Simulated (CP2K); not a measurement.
# Trichlorofluoromethane: bond lengths and angles

Trichlorofluoromethane (CCl₃F), its geometry optimised with PBE in CP2K.

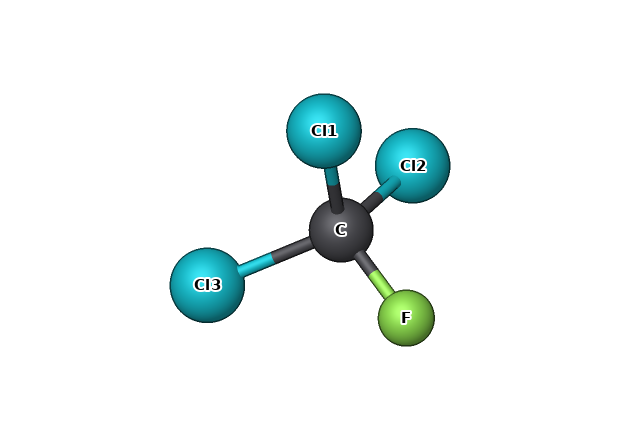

The atoms don't lie in one plane. Among the bonds the shortest is an F–C bond with 1.365 Å, the longest a C–Cl bond with 1.779 Å. The four neighbours of C form a tetrahedron.

| bond | length (Å) |
| --- | --- |
| F–C | 1.365 |
| C–Cl1 | 1.779 |
| C–Cl2 | 1.779 |
| C–Cl3 | 1.778 |

| angle | degrees |
| --- | --- |
| F–C–Cl1 | 108.3 |
| F–C–Cl2 | 108.3 |
| F–C–Cl3 | 108.3 |
| Cl1–C–Cl2 | 110.6 |
| Cl1–C–Cl3 | 110.6 |
| Cl2–C–Cl3 | 110.7 |

Measured cost: 30 s on 2 threads of Arm Neoverse V2, shared host (CP2K, relaxation, PBE, CCl3F, 5 atoms, basis TZV2P-MOLOPT).
